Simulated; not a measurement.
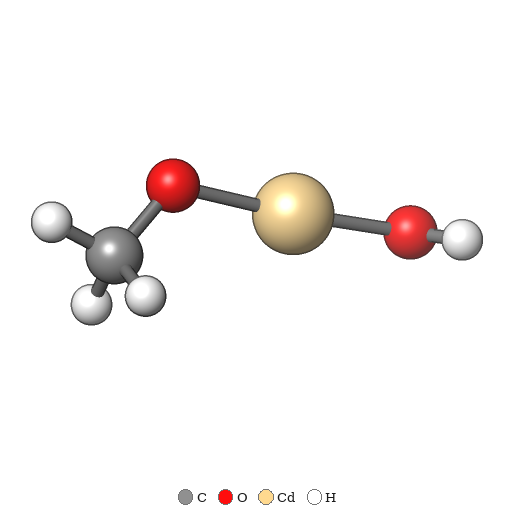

Starting geometry of the run.

Input file:

```yaml
crystal:
  periodic: [false, false, false]
  atoms:
    - {symbol: C, position_ang: [0.644213, 1.505705, 0.002007]}
    - {symbol: O, position_ang: [0.283695, 0.497104, 0.903323]}
    - {symbol: Cd, position_ang: [-0.379595, -1.245905, 0.303400]}
    - {symbol: O, position_ang: [-0.935429, -3.067115, -0.153244]}
    - {symbol: H, position_ang: [-0.191945, 1.846232, -0.626274]}
    - {symbol: H, position_ang: [1.466669, 1.216810, -0.668496]}
    - {symbol: H, position_ang: [0.987707, 2.372890, 0.578949]}
    - {symbol: H, position_ang: [-1.875316, -3.125731, -0.339675]}
basis:
  gaussian: {orbitals: def2-SVP}
hamiltonian: {xc: {name: BLYP}}
md: {timestep: 0.5 fs, n_steps: 20, ensemble: nvt_langevin, temperature: 300, initial_velocities: maxwell_boltzmann, friction: 0.01, seed: 198}
```

It was started with:

```sh
dft run in.yaml --threads 4 --pin off --events-out ev --progress --plain --max-ram 10444MiB
```

Result (its end):

```
mean field -9753.28626399 eV, -358.4266591868 hartree, gradient 2.3e-5 eV, S^2 0.000000; 1 other end points of the search recorded, 0 dependent functions left out
the calculation of the forces begins
reference -9753.28659276 eV, -358.4266712687 hartree; 23, 23 occupied and 70, 70 virtual orbitals, 984 factors
md step    20: t =    10.00 fs  T =   218.7 K  F+E_penalty+E_count = -9753.28626399 eV  E_kin = 0.226146 eV  (29 SCF iters)
Total energy: -9753.28659276 eV, -358.4266712687 hartree
Atom 0 at     0.627014     1.482662    -0.002311 Å, force     0.476216    -0.296115    -0.036328 eV/Å
Atom 1 at     0.342921     0.440240     0.960204 Å, force     0.323160     1.575121    -0.650749 eV/Å
Atom 2 at    -0.383902    -1.229597     0.291001 Å, force    -0.207018    -1.126708    -0.115457 eV/Å
Atom 3 at    -0.908610    -3.105064    -0.120719 Å, force     0.654025     0.134568    -0.003437 eV/Å
Atom 4 at    -0.190688     1.829626    -0.681933 Å, force    -0.312280    -0.240350     0.346829 eV/Å
Atom 5 at     1.484173     1.282426    -0.695690 Å, force    -0.031938    -0.455928     0.073823 eV/Å
Atom 6 at     0.981491     2.356044     0.550001 Å, force    -0.050329     0.595211     0.488007 eV/Å
Atom 7 at    -1.871032    -3.081024    -0.162655 Å, force    -0.851836    -0.185798    -0.102687 eV/Å
Dipole moment:    -0.266505     0.207927    -0.221269 e Å
```

The run converged.

The calculation behind this (8 atoms in its input) took 16 s of wall time on 4 threads of Arm Neoverse V2. The host was shared, and the program was a development build.
